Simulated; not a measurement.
**Sb3Mo2: what a guessed cell relaxes into**

Where does this trial cell of Sb3Mo2 go when cell and atoms are let free?

Method: DFT PBE, scalar-relativistic, plane waves, PAW.

**1. The system as given**

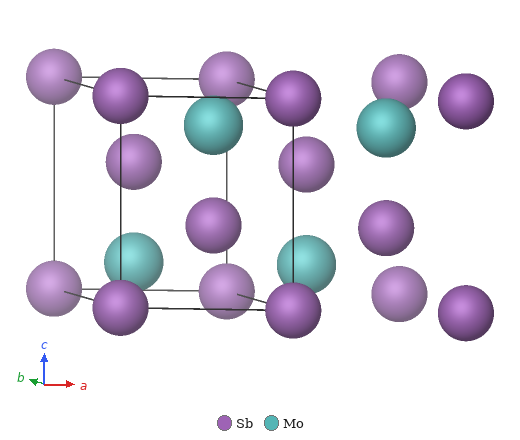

Start, viewed slightly off an axis; antimony purple, molybdenum teal. 2×1×1 cells are drawn. Atoms on the faces are drawn again on the opposite ones.

As a file:

```cif
data_structure
_symmetry_space_group_name_H-M 'P 1'
_symmetry_Int_Tables_number 1
_cell_length_a 4.7624
_cell_length_b 4.7624
_cell_length_c 5.8344
_cell_angle_alpha 90.000
_cell_angle_beta 90.000
_cell_angle_gamma 120.000
_cell_volume 114.60
loop_
_atom_site_label
_atom_site_type_symbol
_atom_site_fract_x
_atom_site_fract_y
_atom_site_fract_z
_atom_site_occupancy
Sb1 Sb 0.00000 0.00000 0.00000 1
Sb2 Sb 0.33333 0.66667 0.63300 1
Sb3 Sb 0.66667 0.33333 0.36700 1
Mo1 Mo 0.33333 0.66667 0.16000 1
Mo2 Mo 0.66667 0.33333 0.84000 1
```

Recipe of the guess: species swapped into a database cell of Ga3Pt2 (P-3m1, No. 164), with Sb on the Ga sites and Mo on the Pt sites. Lengths come from tabulated atomic sizes and are only a guess.

**2. Probe: one point on a coarse mesh**

input.yaml

```yaml
crystal:
  lattice:
    - [4.76235069, 0.0, 0.0]
    - [-2.38117534, 4.12431668, 0.0]
    - [0.0, 0.0, 5.83444405]
  atoms:
    - { symbol: Sb, position: [0.0, 0.0, 0.0] }
    - { symbol: Sb, position: [0.33333333, 0.66666667, 0.63300002] }
    - { symbol: Sb, position: [0.66666667, 0.33333333, 0.36699998] }
    - { symbol: Mo, position: [0.33333333, 0.66666667, 0.16] }
    - { symbol: Mo, position: [0.66666667, 0.33333333, 0.84] }
basis:
  ecutwfc: 420
kpoints:
  mp_grid: { grid: [6, 6, 4] }
hamiltonian:
  xc: pbe
scf:
  occupations: { method: gaussian, width: 0.1 }
  lower_state_search: "off"
output:
  forces: true
  stress: true
  eigenvalues: true
```

Run with:

```bash
dft run input.yaml --threads 1 --pin off --max-ram 2560MiB --backend cpu --events-out ev --progress --plain --runs-dir out
```

Standard output, cut to the lines that bear on the results:

```text
Warning: RAYON_NUM_THREADS=1 ignored (pool sized by the plan → 1); use --threads N
[...]
Pseudopotentials: kind: paw
Pseudopotential: Sb, paw, valence charge 15, recommended cutoff 420 eV (normal), Sb.paw
Pseudopotential: Mo, paw, valence charge 14, recommended cutoff 420 eV (normal), Mo.paw
Functional definition: PBE
[...]
Crystal: 5 atoms, lattice volume = 114.597 Å³
Basis set: ecut = 420 eV, 2245 PW (Γ), exchange–correlation on 64×64×80 points (8 copies of the dense FFT grid, shifted against one another)
Bands: 44, of which v1, the nominal top of the filled ones, is band 37 counted from 1 (36 counted from 0)
Symmetry: 12 space group operations
Space group: P-3m1 (ITA 164), of the structure as read, at distance tolerance 4.9e-5 Å
k-points: 24 of 144
[...]
SCF iter   1: F=—  HF=-29363.569527 eV  |F-HF|=—  |Δ(HF+E_count)|=         —  Δρ=4.17e-3  dr2=2.63e-2  ethr=1.77e-3  ⟨swp⟩=6.6  Hψ=3933  notcnv=0
[...]
SCF iter   7: F=-29363.569226 eV  HF=-29363.569226 eV  |F-HF|=3.56e-9  |Δ(HF+E_count)|=   1.32e-8  Δρ=2.86e-6  dr2=9.80e-9  ethr=1.37e-10  ⟨swp⟩=9.2  Hψ=4133  notcnv=0
[...]
SCF converged after 7 iterations
Free energy (F): -29363.569226 eV
[...]
E sigma→0 (E₀):  -29363.551455 eV
Entropy (-TS):   -0.035543 eV (-7.109 meV/atom)
Fermi energy:    13.743609 eV
[...]
--- Forces (eV/Å), atoms counted from 1 ---
  atom   1  Sb     0.00000000    -0.00000000    -0.00000000
  atom   2  Sb     0.00000000     0.00000000     1.12329482
  atom   3  Sb    -0.00000000    -0.00000000    -1.12329482
  atom   4  Mo    -0.00000000    -0.00000000    -1.25572995
  atom   5  Mo     0.00000000     0.00000000     1.25572995
[...]
--- Stress (GPa, compression-positive) ---
       -6.612707      -0.000000      -0.000000
       -0.000000      -6.612707      -0.000000
       -0.000000      -0.000000      -4.829957
  P = ⅓ Tr σ = -6.0185 GPa (-60.185 kbar)
--- Band table (eV; the first three rows and the last of 24) ---
[...]
```

Run time: 11 s. Hardware: 1 thread of AMD EPYC 7B13 (Zen 3), shared host; peak memory 0.5 GiB.

From the probe: pressure -6.0 GPa, largest force 1.26 eV/Å, gap on this mesh none (metal). A cheap, loose relaxation comes first.

**3. Rough relaxation on the coarse mesh**

Edit input.yaml of step 2 so:

```diff
@@ -24 +24,6 @@
   eigenvalues: true
+relax:
+  adjacent_minimum: "off"
+  f_tol: 0.04
+  max_steps: 70
+  cell: { stress_tol: 0.4 }
```

Run with:

```bash
dft run input.yaml --threads 1 --pin off --max-ram 2560MiB --backend cpu --events-out ev --progress --plain --runs-dir out
```

Standard output:

```text
Warning: RAYON_NUM_THREADS=1 ignored (pool sized by the plan → 1); use --threads N
Engine: dft, x86_64-unknown-linux-gnu
[... 4 set-up lines as earlier in the session ...]
  parameter kappa = 0.804
  parameter beta = 0.06672455060314922
  exchange = pbe_x(kappa = kappa, mu = beta*pi^2/3)
  correlation = pbe_c(beta = beta)
Crystal: 5 atoms, lattice volume = 114.597 Å³
Basis set: ecut = 420 eV, 2245 PW (Γ), exchange–correlation on 64×64×80 points (8 copies of the dense FFT grid, shifted against one another)
Bands: 44, of which v1, the nominal top of the filled ones, is band 37 counted from 1 (36 counted from 0)
[... 2 set-up lines as earlier in the session ...]
k-points: 24 of 144
Non-local potential: Sb, projectors of the file, l = 0: 2, l = 1: 2, l = 2: 2, l = 3: 2
Non-local potential: Mo, projectors of the file, l = 0: 3, l = 1: 2, l = 2: 2, l = 3: 1
PAW form: soft (Blöchl's): semilocal exchange-correlation on the pseudo side does not see the compensation charge
PAW one-centre angular grid: Sb, 590 points (default); XC on 64 Gauss nodes
PAW one-centre angular grid: Mo, 590 points (default); XC on 64 Gauss nodes
Initial density: superposition of atomic densities (neutral atoms: chi_scale 0, normalization atom), corrected by the library's trained network
Initial wavefunctions: pseudopotential atomic-orbital guess
Functional: x = pbe(κ = 0.804, μ = 0.2195149727645171), c = pbe(β = 0.06672455060314922)
SCF iter   1: F=—  HF=-29363.569527 eV  |F-HF|=—  |Δ(HF+E_count)|=         —  Δρ=4.17e-3  dr2=2.63e-2  ethr=1.77e-3  ⟨swp⟩=6.6  Hψ=3933  notcnv=0
preconditioner: auto → LDOS  [metal: Δε(μ)=0.008 eV  Ē_g=5.964 eV  σ=0.100 eV  W_gap=0.05  n_scr=22 (ndim 8)  ℏωp=18.0 eV  f_vac=0.023  D(μ)=7.01/eV (n_scr^D=72)  β→1.0]
SCF iter   2: F=—  HF=-29363.570418 eV  |F-HF|=—  |Δ(HF+E_count)|=   8.91e-4  Δρ=1.65e-3  dr2=4.15e-3  ethr=3.60e-5  ⟨swp⟩=2.5  Hψ=1863  notcnv=0  defer=1
SCF iter   3: F=—  HF=-29363.569483 eV  |F-HF|=—  |Δ(HF+E_count)|=   9.35e-4  Δρ=6.77e-4  dr2=9.42e-4  ethr=5.69e-6  ⟨swp⟩=2.0  Hψ=1861  notcnv=0  defer=1
SCF iter   4: F=—  HF=-29363.569268 eV  |F-HF|=—  |Δ(HF+E_count)|=   2.14e-4  Δρ=2.34e-4  dr2=1.01e-4  ethr=1.29e-6  ⟨swp⟩=2.0  Hψ=1620  notcnv=0  defer=1
SCF iter   5: F=—  HF=-29363.569244 eV  |F-HF|=—  |Δ(HF+E_count)|=   2.45e-5  Δρ=5.25e-5  dr2=5.69e-6  ethr=1.38e-7  ⟨swp⟩=3.0  Hψ=1804  notcnv=0  defer=1
SCF iter   6: F=—  HF=-29363.569226 eV  |F-HF|=—  |Δ(HF+E_count)|=   1.75e-5  Δρ=1.03e-5  dr2=1.24e-7  ethr=7.80e-9  ⟨swp⟩=2.2  Hψ=1424  notcnv=0  defer=1
SCF iter   7: F=-29363.569226 eV  HF=-29363.569226 eV  |F-HF|=3.54e-9  |Δ(HF+E_count)|=   1.33e-8  Δρ=2.86e-6  dr2=9.80e-9  ethr=1.37e-10  ⟨swp⟩=9.2  Hψ=4133  notcnv=0
SCF 1 converged in 7 iterations: F = -29363.569226 eV  dr2 = 9.80e-9
relax step   1: F+E_penalty+E_count = -29363.56922625 eV  Δ(F+E_penalty+E_count) = +0.000e0 eV  max|allowed force component| = 1.256e0 eV/Å  Δτ_max = 0.0000 Å  P = -6.018 GPa  Ω = 114.597 Å³  (7 SCF iters, dr2 threshold 1.00e-7 eV, accepted)
Crystal: 5 atoms, lattice volume = 100.665 Å³
Basis set: ecut = 420 eV, 1969 PW (Γ), exchange–correlation on 64×64×80 points (8 copies of the dense FFT grid, shifted against one another)
Initial density: handed on by an earlier stage of this run
Initial wavefunctions: those handed on with the density
iter 1 solved again at ethr=9.81e-4 eV; its pass at ethr=3.10e-3 eV (dr2=7.16e-1 eV) is discarded
SCF iter   1: F=—  HF=-29363.680875 eV  |F-HF|=—  |Δ(HF+E_count)|=         —  Δρ=1.60e-2  dr2=7.23e-1  ethr=9.81e-4  ⟨swp⟩=1.0  Hψ=5322  notcnv=0
preconditioner: auto → LDOS  [insulator: Δε(μ)=0.118 eV  Ē_g=6.782 eV  σ=0.100 eV  W_gap=0.52  n_scr=22 (ndim 8)  ℏωp=19.2 eV  f_vac=0.017  D(μ)=3.51/eV (n_scr^D=22)  ε∞_Penn≈9.0  β→1.0]
SCF iter   2: F=—  HF=-29363.656124 eV  |F-HF|=—  |Δ(HF+E_count)|=   2.48e-2  Δρ=1.31e-2  dr2=4.86e-1  ethr=9.81e-4  ⟨swp⟩=3.0  Hψ=2087  notcnv=0
SCF iter   3: F=—  HF=-29363.555912 eV  |F-HF|=—  |Δ(HF+E_count)|=   1.00e-1  Δρ=2.83e-3  dr2=1.34e-2  ethr=6.66e-4  ⟨swp⟩=2.8  Hψ=2118  notcnv=0  defer=38
SCF iter   4: F=—  HF=-29363.552785 eV  |F-HF|=—  |Δ(HF+E_count)|=   3.13e-3  Δρ=5.77e-4  dr2=2.10e-4  ethr=1.83e-5  ⟨swp⟩=2.0  Hψ=1735  notcnv=0  defer=38
SCF iter   5: F=—  HF=-29363.552850 eV  |F-HF|=—  |Δ(HF+E_count)|=   6.46e-5  Δρ=1.38e-4  dr2=1.91e-5  ethr=2.87e-7  ⟨swp⟩=2.0  Hψ=1848  notcnv=0  defer=38
SCF iter   6: F=—  HF=-29363.552851 eV  |F-HF|=—  |Δ(HF+E_count)|=   6.87e-7  Δρ=3.75e-5  dr2=6.66e-7  ethr=2.62e-8  ⟨swp⟩=2.4  Hψ=1855  notcnv=0  defer=38
SCF iter   7: F=-29363.552851 eV  HF=-29363.552851 eV  |F-HF|=8.99e-10  |Δ(HF+E_count)|=   8.15e-7  Δρ=5.07e-6  dr2=2.16e-8  ethr=6.85e-10  ⟨swp⟩=10.2  Hψ=4246  notcnv=0
SCF 2 converged in 7 iterations: F = -29363.552851 eV  dr2 = 2.16e-8
relax step   2: F+E_penalty+E_count = -29363.55285147 eV  Δ(F+E_penalty+E_count) = +1.637e-2 eV  max|allowed force component| = 1.971e0 eV/Å  Δτ_max = 0.1870 Å  P = +12.127 GPa  Ω = 100.665 Å³  energy of the carried Pulay correction = +3.874e-3 eV  (7 SCF iters, dr2 threshold 5.00e-7 eV, rejected (line search))
Crystal: 5 atoms, lattice volume = 109.430 Å³
Basis set: ecut = 420 eV, 2173 PW (Γ), exchange–correlation on 64×64×80 points (8 copies of the dense FFT grid, shifted against one another)
iter 1 solved again at ethr=5.68e-4 eV; its pass at ethr=3.10e-3 eV (dr2=4.14e-1 eV) is discarded
SCF iter   1: F=—  HF=-29364.007983 eV  |F-HF|=—  |Δ(HF+E_count)|=         —  Δρ=1.14e-2  dr2=4.19e-1  ethr=5.68e-4  ⟨swp⟩=1.0  Hψ=5223  notcnv=0
preconditioner: auto → LDOS  [metal: Δε(μ)=0.005 eV  Ē_g=6.241 eV  σ=0.100 eV  W_gap=0.03  n_scr=22 (ndim 8)  ℏωp=18.4 eV  f_vac=0.024  D(μ)=5.03/eV (n_scr^D=40)  β→1.0]
SCF iter   2: F=—  HF=-29363.959133 eV  |F-HF|=—  |Δ(HF+E_count)|=   4.88e-2  Δρ=6.89e-3  dr2=9.89e-2  ethr=5.68e-4  ⟨swp⟩=3.0  Hψ=1866  notcnv=0
SCF iter   3: F=—  HF=-29363.942161 eV  |F-HF|=—  |Δ(HF+E_count)|=   1.70e-2  Δρ=2.31e-3  dr2=1.12e-2  ethr=1.36e-4  ⟨swp⟩=2.0  Hψ=2023  notcnv=0  defer=19
SCF iter   4: F=—  HF=-29363.939374 eV  |F-HF|=—  |Δ(HF+E_count)|=   2.79e-3  Δρ=4.25e-4  dr2=3.49e-4  ethr=1.54e-5  ⟨swp⟩=2.0  Hψ=1729  notcnv=0  defer=19
SCF iter   5: F=—  HF=-29363.939371 eV  |F-HF|=—  |Δ(HF+E_count)|=   2.12e-6  Δρ=8.23e-5  dr2=1.04e-5  ethr=4.79e-7  ⟨swp⟩=2.3  Hψ=1460  notcnv=0  defer=19
SCF iter   6: F=—  HF=-29363.939379 eV  |F-HF|=—  |Δ(HF+E_count)|=   7.21e-6  Δρ=2.25e-5  dr2=5.07e-7  ethr=1.42e-8  ⟨swp⟩=2.0  Hψ=1866  notcnv=0  defer=19
SCF iter   7: F=—  HF=-29363.939380 eV  |F-HF|=—  |Δ(HF+E_count)|=   1.80e-6  Δρ=5.02e-6  dr2=3.02e-8  ethr=6.94e-10  ⟨swp⟩=2.0  Hψ=1862  notcnv=0  defer=19
SCF iter   8: F=-29363.939381 eV  HF=-29363.939381 eV  |F-HF|=3.53e-10  |Δ(HF+E_count)|=   1.25e-8  Δρ=1.22e-6  dr2=1.07e-9  ethr=4.38e-12  ⟨swp⟩=9.0  Hψ=4582  notcnv=0
SCF 3 converged in 8 iterations: F = -29363.939381 eV  dr2 = 1.07e-9
relax step   3: F+E_penalty+E_count = -29363.93938051 eV  Δ(F+E_penalty+E_count) = -3.702e-1 eV  max|allowed force component| = 5.790e-1 eV/Å  Δτ_max = 0.0684 Å  P = -1.858 GPa  Ω = 109.430 Å³  energy of the carried Pulay correction = +1.380e-3 eV  (8 SCF iters, accepted)
[... 11 lines left out ...]
relax step   4: F+E_penalty+E_count = -29363.99636535 eV  Δ(F+E_penalty+E_count) = -5.698e-2 eV  max|allowed force component| = 1.073e-1 eV/Å  Δτ_max = 0.0515 Å  P = -0.725 GPa  Ω = 108.675 Å³  energy of the carried Pulay correction = +1.587e-3 eV  (6 SCF iters, dr2 threshold 5.00e-7 eV, accepted)
[... 10 lines left out ...]
relax step   5: F+E_penalty+E_count = -29364.00399529 eV  Δ(F+E_penalty+E_count) = -7.630e-3 eV  max|allowed force component| = 5.191e-2 eV/Å  Δτ_max = 0.0138 Å  P = +0.210 GPa  Ω = 107.768 Å³  energy of the carried Pulay correction = +1.838e-3 eV  (5 SCF iters, dr2 threshold 5.00e-7 eV, accepted)
[... 9 lines left out ...]
relax step   6: F+E_penalty+E_count = -29364.00473840 eV  Δ(F+E_penalty+E_count) = -7.431e-4 eV  max|allowed force component| = 4.054e-2 eV/Å  Δτ_max = 0.0124 Å  P = +0.093 GPa  Ω = 107.852 Å³  energy of the carried Pulay correction = +1.815e-3 eV  (5 SCF iters, dr2 threshold 1.68e-7 eV, accepted)
[... 8 lines left out ...]
relax step   7: F+E_penalty+E_count = -29364.00497910 eV  Δ(F+E_penalty+E_count) = -2.407e-4 eV  max|allowed force component| = 1.946e-3 eV/Å  Δτ_max = 0.0046 Å  P = +0.017 GPa  Ω = 107.937 Å³  energy of the carried Pulay correction = +1.791e-3 eV  (4 SCF iters, dr2 threshold 1.03e-7 eV, accepted)
Initial wavefunctions: pseudopotential atomic-orbital guess (no wavefunctions were taken with the density)
iter 1 solved again at ethr=6.64e-8 eV; its pass at ethr=3.10e-3 eV (dr2=4.85e-5 eV) is discarded
SCF iter   1: F=—  HF=-29364.003042 eV  |F-HF|=—  |Δ(HF+E_count)|=         —  Δρ=8.75e-5  dr2=1.11e-6  ethr=6.64e-8  ⟨swp⟩=3.8  Hψ=7088  notcnv=0
SCF iter   2: F=—  HF=-29364.003044 eV  |F-HF|=—  |Δ(HF+E_count)|=   1.43e-6  Δρ=1.24e-5  dr2=1.15e-7  ethr=1.51e-9  ⟨swp⟩=2.0  Hψ=1936  notcnv=0
SCF iter   3: F=—  HF=-29364.003044 eV  |F-HF|=—  |Δ(HF+E_count)|=   2.55e-8  Δρ=4.22e-6  dr2=2.08e-8  ethr=1.58e-10  ⟨swp⟩=2.0  Hψ=1936  notcnv=0
SCF iter   4: F=-29364.003044 eV  HF=-29364.003044 eV  |F-HF|=1.40e-9  |Δ(HF+E_count)|=   6.81e-9  Δρ=9.54e-7  dr2=1.55e-9  ethr=4.38e-12  ⟨swp⟩=4.8  Hψ=5118  notcnv=0
SCF 8 converged in 4 iterations: F = -29364.003044 eV  dr2 = 1.55e-9
relax step   8: F+E_penalty+E_count = -29364.00304365 eV  Δ(F+E_penalty+E_count) = +1.935e-3 eV  max|allowed force component| = 1.730e-3 eV/Å  Δτ_max = 0.0000 Å  P = +0.023 GPa  Ω = 107.937 Å³  stress off target by 2.97e-2 GPa  SCF on the basis re-selected at this cell (its energy is not comparable with the rows above)  (4 SCF iters)
basis re-selected at this cell: Δ(F+E_penalty+E_count) = +1.935e-3 eV, ΔP = +0.007 GPa vs the last step (what re-selecting the basis moved, of the pressure what is left beyond the Pulay correction that the steps carried, after the strain that the cell walked since its last selection, with what the two solves' SCF thresholds leave and, on support functions, any second-order correction that the steps lacked; it is no measure of the basis error at this ecutwfc). This SCF's stress stands 2.97e-2 GPa from its target on what of the cell is left free (relax.cell.stress_tol is 4.00e-1 GPa) and its largest allowed force component is 1.73e-3 eV/Å (relax.f_tol is 4.00e-2 eV/Å): within both
SCF converged after 4 iterations
Free energy (F): -29364.003044 eV
Harris-Foulkes:  -29364.003044 eV  (|F-HF|=1.40e-9)
Internal energy: -29363.981037 eV  (E = F + TS)
E sigma→0 (E₀):  -29363.992041 eV
Entropy (-TS):   -0.022006 eV (-4.401 meV/atom)
Fermi energy:    14.854493 eV
--- Per-component energies (eV) ---
  E_band       = -566.488060
  E_kinetic    = 1509.195338
  E_local      = -6383.677036  (includes V_loc(G=0)·N_el)
  E_nonlocal   = 1380.357208
  E_hartree    = 2728.835313
  E_xc         = -783.303032
  E_vxc        = -748.500564  (∫ρ·V_xc dr)
  E_paw        = -20135.011793  (= ΣΔE_a)
  E_vpaw       = -1781.531589  (= ΣTr[D̂ρ^β])
  E_aug_tail   = 0.000081  (compensation charges beyond the density's cutoff)
  E_ewald      = -7680.377117
  E_smearing   = -0.022006  (= −TS)
  E_closure    = 0.000000  (closes the sum)
  Σ components = -29364.003044   (vs F -29364.003044, Δ=0.00e0)
--- Forces (eV/Å), atoms counted from 1 ---
  atom   1  Sb     0.00000000     0.00000000     0.00000000
  atom   2  Sb    -0.00000000    -0.00000000     0.00172996
  atom   3  Sb     0.00000000     0.00000000    -0.00172996
  atom   4  Mo    -0.00000000    -0.00000000     0.00029149
  atom   5  Mo     0.00000000     0.00000000    -0.00029149
  max |Σ_I F_I| component: 9.25e-18 eV/Å
--- Stress (GPa, compression-positive) ---
        0.029673      -0.000000       0.000000
       -0.000000       0.029673      -0.000000
        0.000000      -0.000000       0.010528
  P = ⅓ Tr σ = 0.0233 GPa (0.233 kbar)
--- Band table (eV; the first three rows and the last of 24) ---
  k-point 0: bands = ["-45.9234", "-45.8917", "-20.1011", "-20.1007", "-20.1007", "-20.0297", "-19.9706", "-19.9706", "-14.3811", "-14.3811", "-14.3511", "-14.3511", "-14.3153", "-14.2953", "-14.2953", "-14.2833", "-14.2571", "-14.2571", "-14.2199", "-14.2027", "-14.2027", "-14.1647", "-14.1647", "2.3475", "5.8674", "5.9993", "10.1224", "10.1224", "11.6207", "11.6207", "12.7183", "12.9401", "12.9401", "12.9986", "14.7387", "14.7387", "15.0406", "15.9055", "16.3039", "16.4433", "16.4433", "16.4973", "16.4973", "18.8831"]
  k-point 1: bands = ["-45.9233", "-45.8917", "-20.1063", "-20.1010", "-20.1010", "-20.0352", "-19.9705", "-19.9705", "-14.3770", "-14.3770", "-14.3510", "-14.3510", "-14.3026", "-14.2951", "-14.2951", "-14.2759", "-14.2660", "-14.2660", "-14.2206", "-14.1991", "-14.1991", "-14.1628", "-14.1628", "2.6502", "4.6569", "7.2998", "9.9566", "9.9566", "11.4624", "11.8059", "11.8059", "12.4793", "12.9245", "12.9245", "14.7384", "14.7384", "14.9243", "16.2340", "16.2340", "16.5104", "17.0711", "17.1479", "17.1479", "18.6863"]
  k-point 2: bands = ["-45.9233", "-45.8916", "-20.1116", "-20.1014", "-20.1014", "-20.0407", "-19.9705", "-19.9705", "-14.3722", "-14.3722", "-14.3512", "-14.3512", "-14.2945", "-14.2945", "-14.2894", "-14.2747", "-14.2747", "-14.2687", "-14.2216", "-14.1965", "-14.1965", "-14.1608", "-14.1608", "3.4267", "3.5526", "8.4503", "9.8218", "9.8218", "9.9388", "11.9310", "11.9310", "12.3284", "12.9799", "12.9799", "14.3660", "14.5728", "14.5728", "16.7426", "16.7426", "17.1312", "17.3852", "17.3852", "18.2040", "18.2040"]
  k-point 23: bands = ["-45.9073", "-45.9073", "-20.1270", "-20.1270", "-20.1240", "-19.9845", "-19.9845", "-19.9492", "-14.3800", "-14.3482", "-14.3482", "-14.3246", "-14.3128", "-14.3015", "-14.3015", "-14.2737", "-14.2737", "-14.2556", "-14.2211", "-14.2064", "-14.2064", "-14.1746", "-14.1746", "4.9615", "5.1277", "5.1277", "8.8994", "8.8994", "9.3110", "11.6142", "11.6142", "13.0954", "13.5171", "13.9729", "14.1141", "14.1141", "15.1916", "15.1916", "16.3414", "16.3414", "17.1018", "17.4083", "18.0796", "20.2426"]
--- Relaxed structure (7 steps of the walk, 6 accepted, 1 SCFs on fresh bases) ---
  F+E_penalty+E_count = -29364.00304365 eV   max|allowed force component| = 1.730e-3 eV/Å   (the final SCF, on the basis selected at the relaxed cell)
  cell:  # Å, volume = 107.9374 Å³
    - [4.717593235787805, -2.8596210140763653e-9, -8.733456718859235e-18]
    - [-2.358796615417398, 4.085555588343681, -3.1966670094289186e-18]
    - [-1.0699519613844383e-17, -1.0699519583154046e-17, 5.600159122149849]
  atoms:
    - { symbol: Sb, position: [-2.413108969252552e-34, -2.1597337816750864e-35, -4.757192866667204e-19] }
    - { symbol: Sb, position: [0.33333333333333337, 0.6666666666666666, 0.6472751020726272] }
    - { symbol: Sb, position: [0.6666666666666665, 0.33333333333333326, 0.35272489792737277] }
    - { symbol: Mo, position: [0.33333333333333337, 0.6666666666666666, 0.14072538933857637] }
    - { symbol: Mo, position: [0.6666666666666665, 0.33333333333333326, 0.8592746106614236] }
```

Wall time 41 s (1 thread of AMD EPYC 7B13 (Zen 3), shared host); peak memory 0.48 GiB.

Relaxation path:

| step | E - E(step 1) (eV/cell) | largest force component (eV/Å) | pressure (GPa) | volume (Å³) |
| --- | --- | --- | --- | --- |
| 1 | 0.0000 | 1.2557 | -6.02 | 114.60 |
| 2 | 0.0164 | 1.9708 | 12.13 | 100.67 |
| 3 | -0.3702 | 0.5790 | -1.86 | 109.43 |
| 4 | -0.4271 | 0.1073 | -0.72 | 108.67 |
| 5 | -0.4348 | 0.0519 | 0.21 | 107.77 |
| 6 | -0.4355 | 0.0405 | 0.09 | 107.85 |
| 7 | -0.4358 | 0.0019 | 0.02 | 107.94 |
| 8 | -0.4338 | 0.0017 | 0.02 | 107.94 |

Step 1 is the start. Step 8 repeats the geometry before it on a plane-wave basis chosen anew for that cell, so its energy need not be comparable with the rows above. Step 2 was tried and not accepted.

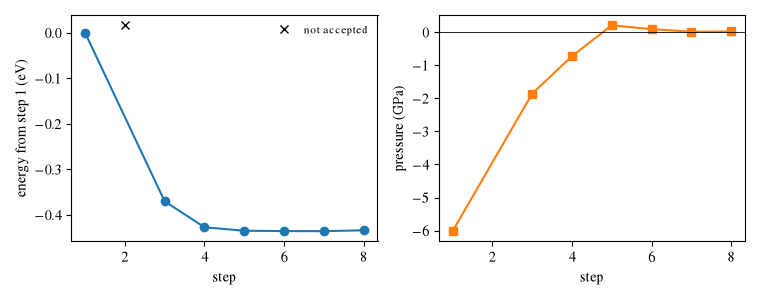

Energy and pressure along the relaxation.

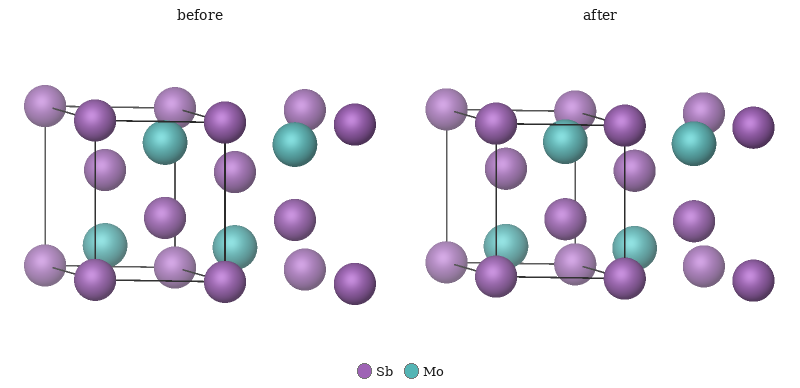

Before and after, at one scale.

|  | before | after | change |
| --- | --- | --- | --- |
| a (Å) | 4.762 | 4.718 | -0.9 % |
| b (Å) | 4.762 | 4.718 | -0.9 % |
| c (Å) | 5.834 | 5.600 | -4.0 % |
| volume (Å³/atom) | 22.92 | 21.59 | -5.8 % |
| shortest distance (Å) | 2.760 | 2.763 | +0.1 % |
| space group (0.01 Å) | P-3m1 | P-3m1 | same |

Forces and stress were held to the start's 12 operations: a distortion of lower symmetry was not tested.

(Part 1 of 2 ends here.)
